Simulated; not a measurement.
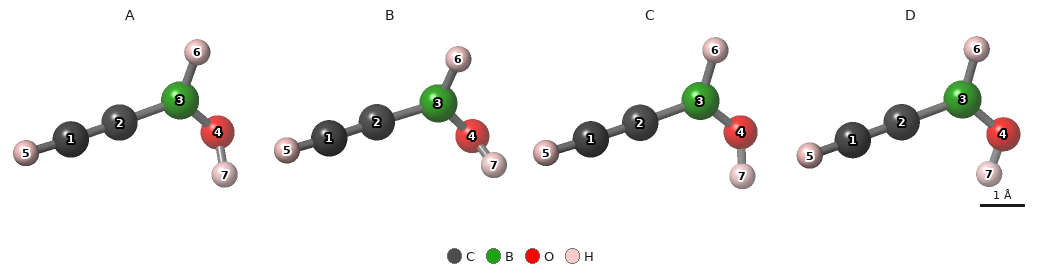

4 geometries from one relaxation of C2H3BO (coarse preliminary run), in shuffled order. Style: ball-and-stick. Shown at a tilt.

The start comes from a force field.

Theory: RKS PBE-D4/def2-SVP. Set-up: force threshold 0.03 eV/Å; at most 200 steps.

> Put them in the order of the run, from the start to the converged end.

B, A, C, D. They are steps 0, 3, 4, 8, at +0.773 eV, +0.557 eV, +0.200 eV relative to the last. The atom that moves furthest after the best rigid fit is H7 (0.66 Å). Largest moves by element: H 0.66 Å, O 0.47 Å, B 0.17 Å, C 0.11 Å. Near-neighbour distances that change, for instance: C1–H5 1.033 → 1.083 Å, B3–O4 1.387 → 1.361 Å, C1–C2 1.217 → 1.230 Å, C2–B3 1.544 → 1.536 Å. Among the angles between lasting bonds that change: C2–C1–H5 173.4° → 179.6°, C2–B3–H6 118.0° → 121.7°, B3–O4–H7 109.0° → 112.2°. Among other motions, groups turn about B3–O4 by about 85°. Over 8 geometry steps the energy falls by 0.773 eV. Largest force component: 2.1 eV/Å at the start, 0.028 eV/Å at the end.

The run behind this (7 atoms in its input) took 8.5 s of wall time on 2 threads of Arm Neoverse V2. Command: `dft run in.yaml --threads 2 --pin off --events-out ev --progress --plain --max-ram 4352MiB`. The host was shared with other jobs. The program was a development build.
